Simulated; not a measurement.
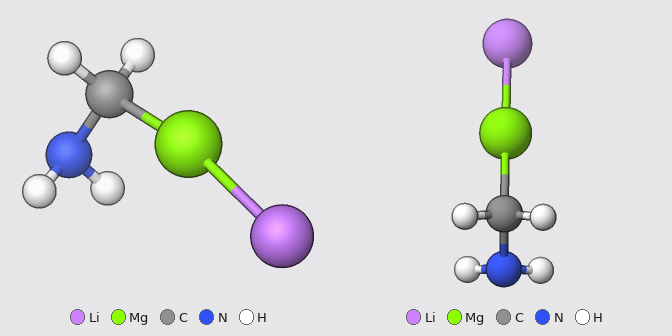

Both panels show the same species.

The computed structure is the end point of a PBE0-D4/def2-TZVP optimisation. No frequency run is at hand to confirm it as a minimum.

> Give the formula.

CH₄LiMgN, 8 atoms: 1 carbon, 4 hydrogen, 1 lithium, 1 magnesium and 1 nitrogen.

> How many atoms are distinct by symmetry?

6: 1 Li, 1 Mg, 1 C, 1 N, 2 H, 2 H.

> Which point group does it belong to?

Cs.

> How many bonds of each kind are drawn?

2 C–H, 2 N–H, 1 Li–Mg, 1 C–Mg, 1 C–N. Sticks follow a distance rule.

The parts below concern this one geometry. Atoms keep their numbers from picture to picture.

## Shape

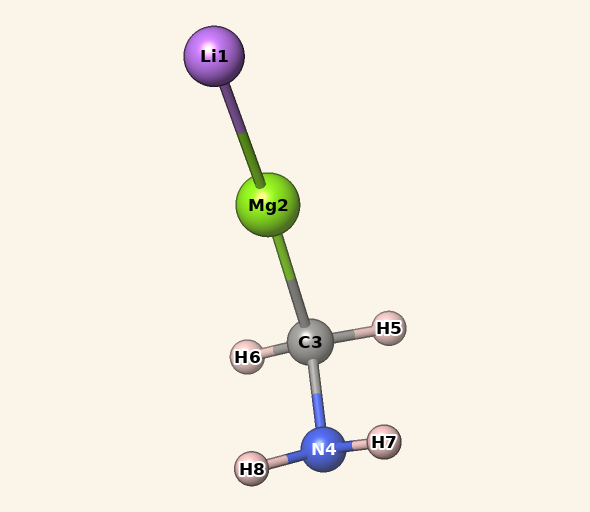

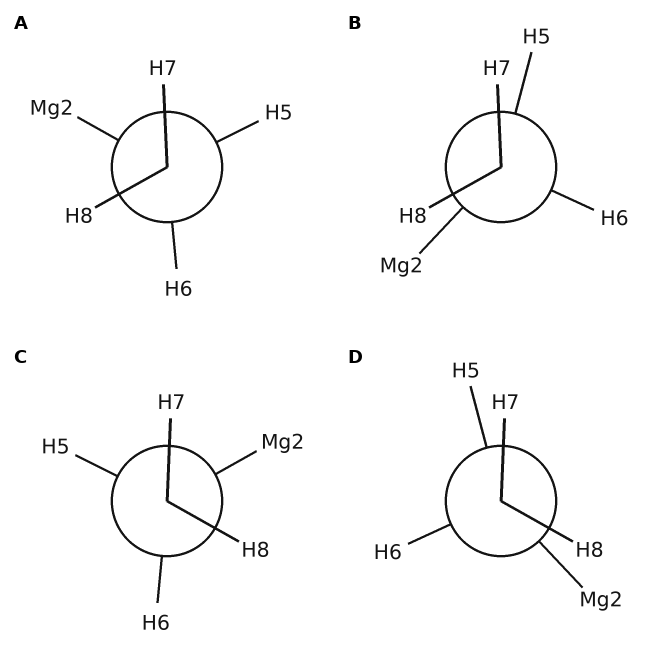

Depth is shown by fading: the farther an atom, the more it takes the colour of the background. Bonds that would overlap in a projection are set slightly apart. No frequency run is at hand to confirm it as a minimum.

> Which Newman projection shows the view along N4–C3, with N4 in front?

A. The torsion angle H7–N4–C3–Mg2 is −59°, synclinal (gauche).

## Charges

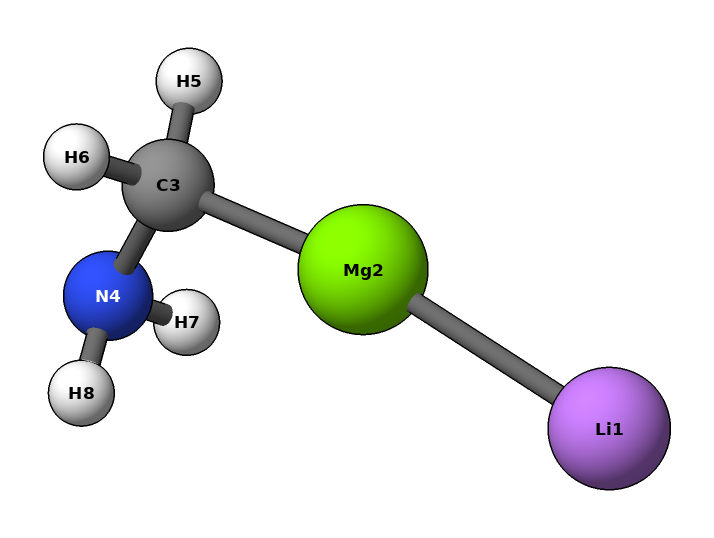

The questions are on Mulliken charges. No frequency run is at hand to confirm it as a minimum. Method: RKS PBE0-D4/def2-TZVP.

> Which atom carries the highest charge (most positive or least negative)?

Li1 (0.33 e).

> And the lowest?

C3 (−0.54 e).

Give the Mulliken charges atom by atom.

```
atom  value (e)
 Li1       0.33
 Mg2       0.04
  C3      −0.54
  N4      −0.49
  H5       0.12
  H6       0.12
  H7       0.21
  H8       0.21
```

## Electronic properties

No frequency run is at hand to confirm it as a minimum. Level of theory: RKS PBE0-D4/def2-TZVPP.

What does the calculation give?

- HOMO energy (Kohn–Sham orbital): −4.14 eV
- LUMO energy (Kohn–Sham orbital): −1.39 eV
- HOMO–LUMO gap: 2.75 eV
- dispersion correction: −9.0 kJ/mol

## Dipole moment

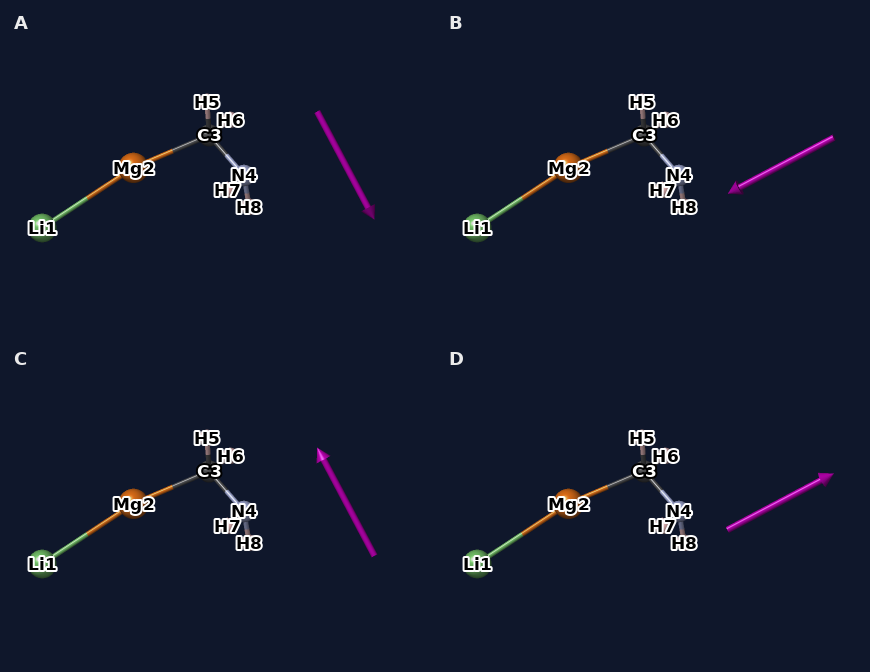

The same molecule four times, each with an arrow. No frequency run is at hand to confirm it as a minimum. Method: RKS PBE0-D4/def2-TZVP.

> Which arrow points along the dipole moment, from the negative to the positive end?

B. The dipole moment is 6.03 D; it points from the side of N4, H5, H6 to the side of Li1 (the outermost atoms at the two ends).

Mulliken values depend strongly on the basis set and can even reverse the polarity of a bond.

Wall times with 8 atoms in the input: PBE0-D4/def2-TZVPP, 4.1 s; PBE0-D4/def2-TZVP, 40 s. They ran on 2 threads of Arm Neoverse N1. Launch command: `dft run in.yaml --threads 2 --pin off --events-out ev --progress --plain --max-ram 4352MiB`. The times give a sense of scale, and aren't a controlled comparison. The hosts were shared, so the times are rough. The program was a development build.
